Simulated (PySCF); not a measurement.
## Electronic structure of C4H8NO (doublet) in real space

The calculation's input:

```
{"job": {"kind": "epr", "basis": "pcH-1"}, "charge": 0, "multiplicity": 2}
C     -0.724522     1.190336     0.459542
C     -0.292649    -0.153575     0.005137
C     -1.273809    -1.261051    -0.131442
N      1.018044    -0.404618    -0.294224
C      2.084624     0.445824    -0.243145
O      2.066473     1.616582     0.085990
H     -1.795382     1.193984     0.644951
H     -0.485428     1.952180    -0.284359
H     -0.200842     1.483651     1.371090
H     -1.766561    -1.463765     0.822995
H     -2.060392    -0.998674    -0.843683
H     -0.797227    -2.178497    -0.471477
H      1.216702    -1.350504    -0.594862
H      3.010291    -0.072345    -0.548677
```

Command:

```sh
OMP_NUM_THREADS=1 python probes_run.py task.json out
```

Geometry: GFN2-xTB.

Computed with PySCF 2.14.0, density-fitted response routines, UKS B3LYP, pcH-1 on C H N O, non-relativistic, mean-field spin-orbit, GIAO.

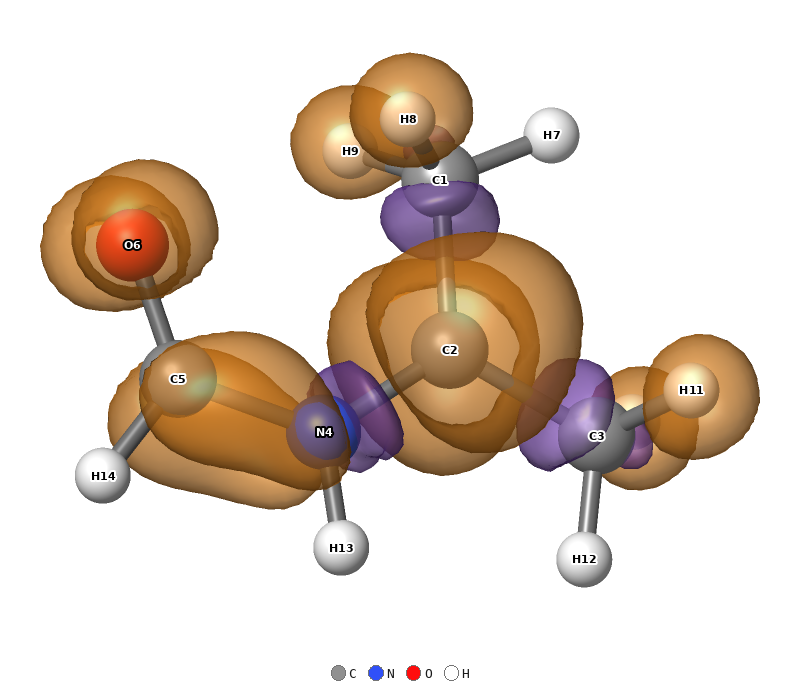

Figure 1. Isosurfaces of the spin density at +0.015 (orange) and −0.015 e/Å³ (purple), seen at a tilt.

### Which atoms carry the spin?

The unpaired spin (1 electron) lies mostly on C2 (about 0.5), O6 (about 0.1) and C5 (about 0.1), in electrons by Hirshfeld's partition.

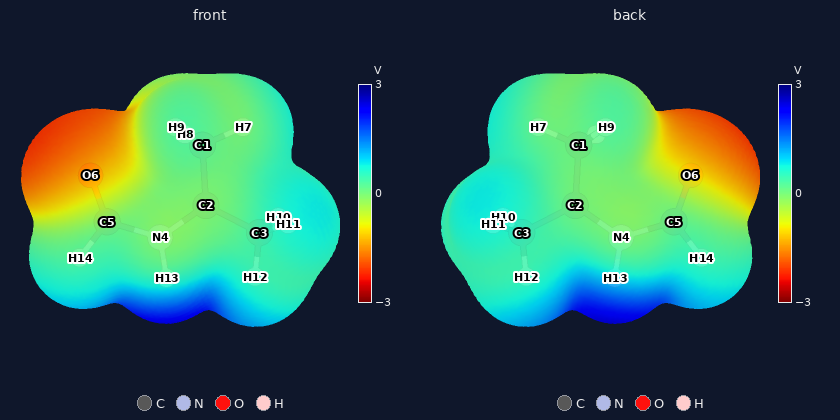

Figure 2. The electrostatic potential painted on the density surface at 0.002 e/bohr³, seen from the front and from behind; the colour scale runs from red (negative) to blue (positive).

### Describe the electrostatic potential map.

The most negative region (about −2.1 V) lies over O6, the most positive (about +2.5 V) over H13. O6 is a likely acceptor of a hydrogen bond.

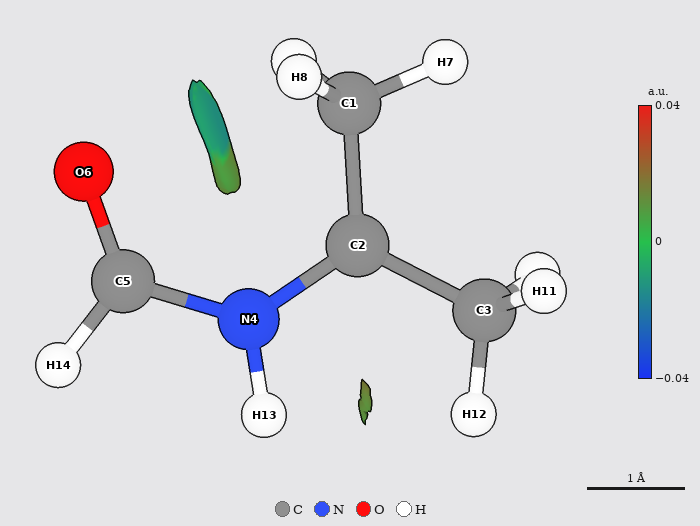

Figure 3. Non-covalent interaction (NCI) plot: the surface where the reduced density gradient is 0.6, for densities under 0.05 a.u., coloured by sign(λ₂)ρ; seen across its widest extent.

### Which non-covalent interactions does the plot reveal?

- Between O6 and C5 on one side and C1 and H8 on the other: a weak contact, attractive (blue-green) on one side and crowded (olive to red) on the other
- Near H13, H12 and N4: mostly steric crowding (olive to red)

The PySCF run behind this (14 atoms in its input) took 39 s of wall time on one thread of Arm Neoverse V2, with a peak memory of 0.89 GiB. The host was shared with other jobs, which can slow a run.
